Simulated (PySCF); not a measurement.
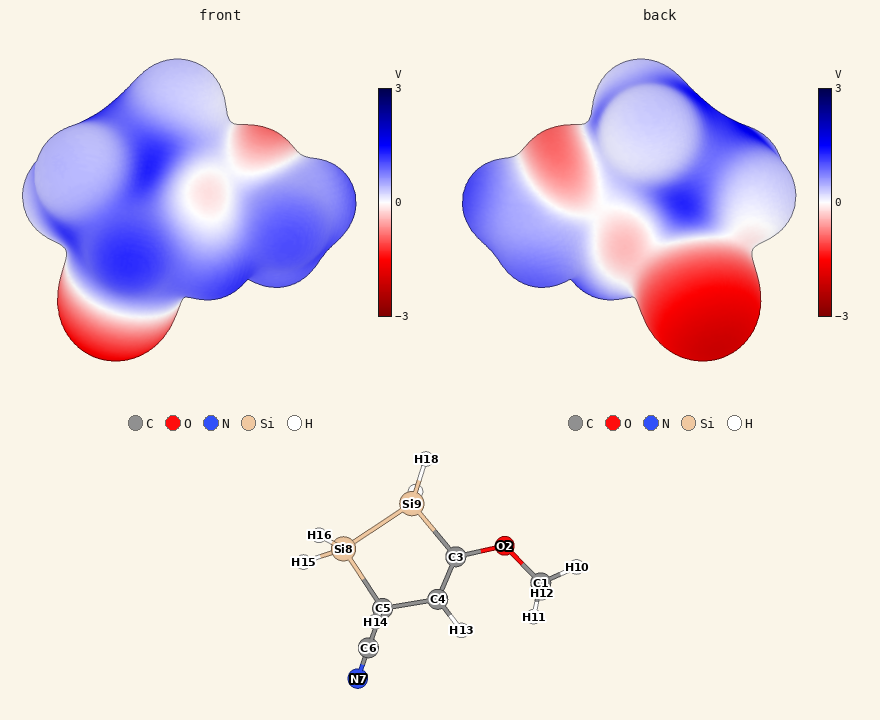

Figure 1: C₅H₉NOSi₂. The electrostatic potential painted on the density surface at 0.002 e/bohr³, seen from the front and from behind; the colour scale runs from red (negative) to blue (positive). The bare structure is drawn below in the same view.

Geometry: GFN2-xTB.

These are results of PBE0/pcSseg-1, SCF density, gas phase, non-relativistic (PySCF 2.14.0), not measurements.

Input file:

```
{"job": {"kind": "nmr", "xc": "PBE0", "basis": "pcSseg-1"}, "charge": 0, "multiplicity": 1}
C      2.912373     0.477531     0.134677
O      1.782462     0.962839    -0.551510
C      0.552007     0.517574    -0.171906
C      0.285482    -0.314212     0.836351
C     -1.112632    -0.782651     1.154268
C     -1.171913    -2.190853     0.906313
N     -1.203638    -3.312254     0.674119
Si    -2.443783     0.136338     0.070422
Si    -0.864077     1.230605    -1.215900
H      3.776678     0.922571    -0.355190
H      2.976282    -0.613516     0.071128
H      2.894849     0.775354     1.188205
H      1.060269    -0.735814     1.465170
H     -1.315482    -0.633217     2.221057
H     -3.326468    -0.863919    -0.534851
H     -3.273750     0.900389     1.013177
H     -0.710753     0.834542    -2.618088
H     -0.826665     2.695010    -1.152416
```

Run with:

```sh
OMP_NUM_THREADS=1 python probes_run.py task.json out
```

Question: Which sites attract a positive test charge, and which a negative one?

Answer: A positive charge is drawn to the negative regions and a negative charge to the positive ones. The most negative region (about −2.0 V, or −46 kcal/mol for a unit charge) lies over N7, the most positive (about +1.5 V, or +35 kcal/mol for a unit charge) over Si8 and Si9. N7 is a likely acceptor of a hydrogen bond.

Timing: the PBE0/pcSseg-1 NMR shielding run behind this (18 atoms in its input) took 65 s (wall time) on one thread of Arm Neoverse V1, with a peak memory of 0.94 GiB. The host was shared with other jobs.
